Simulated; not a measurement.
```sh
dft run in.yaml --threads 2 --pin off --events-out ev --progress --plain --max-ram 4352MiB
```

```yaml
crystal:
  periodic: [false, false, false]
  atoms:
    - {symbol: O, position_ang: [-0.070684, 0.044665, -1.258511]}
    - {symbol: Si, position_ang: [0.896550, 0.753376, -0.142526]}
    - {symbol: O, position_ang: [0.704378, -0.154953, 1.207085]}
    - {symbol: F, position_ang: [-0.901374, -1.754390, 0.219314]}
    - {symbol: H, position_ang: [-0.525597, -0.765158, -0.808103]}
    - {symbol: H, position_ang: [0.037446, -0.910059, 0.982705]}
basis:
  gaussian: {orbitals: "def2-TZVPPD.json"}
total_charge: -1
hamiltonian: {xc: pbe0, dispersion: d4}
output: {orbitals: {seedname: orbitals}}
```

Work out the structure from the coordinates.

The species is FH₂O₂Si⁻. Judged by distances it falls into 2 fragments: H2O2Si, F. This geometry has C2v symmetry. All atoms lie on one plane. Coordination: 2 O bent; 1 Si bent.

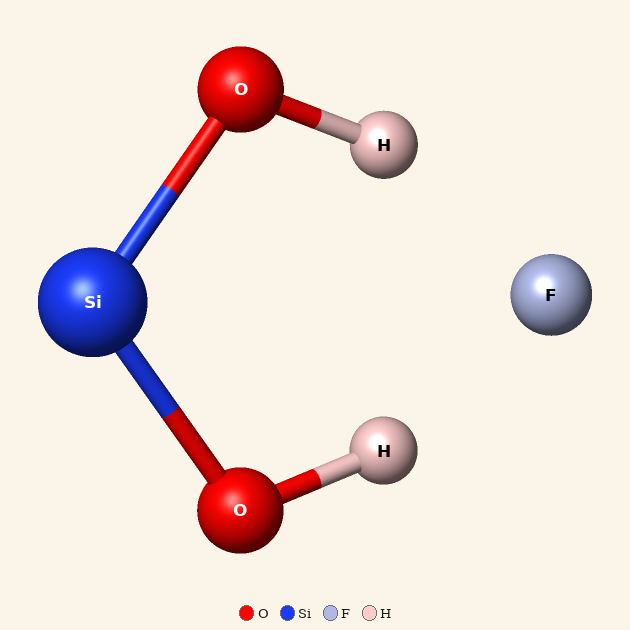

Cost: the PBE0-D4/def2-TZVPPD run behind this (6 atoms in its input) took 3.1 s of wall time on 2 threads of Arm Neoverse V2. The host was shared, so the time is rough. The program was a development build.
